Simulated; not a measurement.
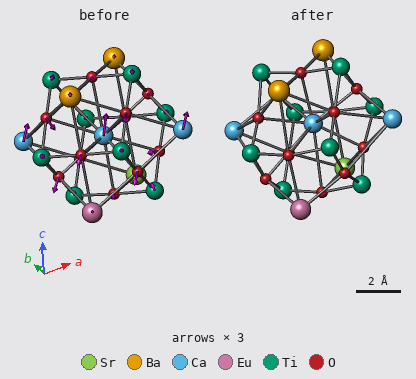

The structure of crystalline Ba₂SrCa₂EuTi₆O₁₈ (a generated structure, set up in P1) before (left) and after (right) a relaxation, at one scale. The purple arrows give the displacements (the part carried along by the change of the cell is left out), 3 times their true length.

Style: ball-and-stick. Shown: the atoms within 4.2 Å of the atom that moves most (axes of the cell of the calculation (origin shifted)), slightly off an axis.

Theory: DFT PBE+U, scalar-relativistic, plane waves, PAW. (plane-wave cutoff 420 eV; k-point mesh 4 × 4 × 2; occupations gaussian; smearing width 0.02 eV; U Eu 7.0, Ti 4.0 eV; collinear spin; cell and atoms relaxed; force threshold 0.03 eV/Å; at most 45 steps)

Q: Describe what moved and what it gained.

A: The run was cut off at its time limit before the relaxation converged, so the last structure is only a point on the way. The atom that moves furthest relative to the cell is a Ca atom (0.43 Å along [1 2 2]). Largest moves by element: Ca 0.43 Å, O 0.28 Å, Ti 0.14 Å, Sr 0.10 Å, Ba 0.08 Å, Eu 0.05 Å. The volume changes by +1.6 %, with a = b 6.853 → 6.900 Å (+0.7 %), c 8.848 → 9.025 Å (+2.0 %), α 75.0° → 73.5°, β 75.0° → 73.5°, γ 70.5° → 69.5°. Near-neighbour distances that change, for instance: Ca–O 2.801 → 3.392 Å, Ca–O 2.780 → 3.359 Å, Ca–O 2.814 → 3.317 Å, Ca–O 2.854 → 3.301 Å. Bond angles that change, for instance: Ti–O–Ti 177.6° → 157.0°, Ti–O–Ti 177.4° → 157.2°, Ti–O–Ti 178.2° → 160.2°. Over 13 accepted moves (15 points after the start) the energy falls by 19.3 meV per atom. The largest force component goes from 1.2 to 0.035 eV/Å. The pressure goes from 0.71 to 0.01 GPa. The line search rejected the trial steps at points 6, 14 of the run. Cost: 21 min on 8 threads of Arm Neoverse V1 (shared host), peak memory 3.9 GiB.
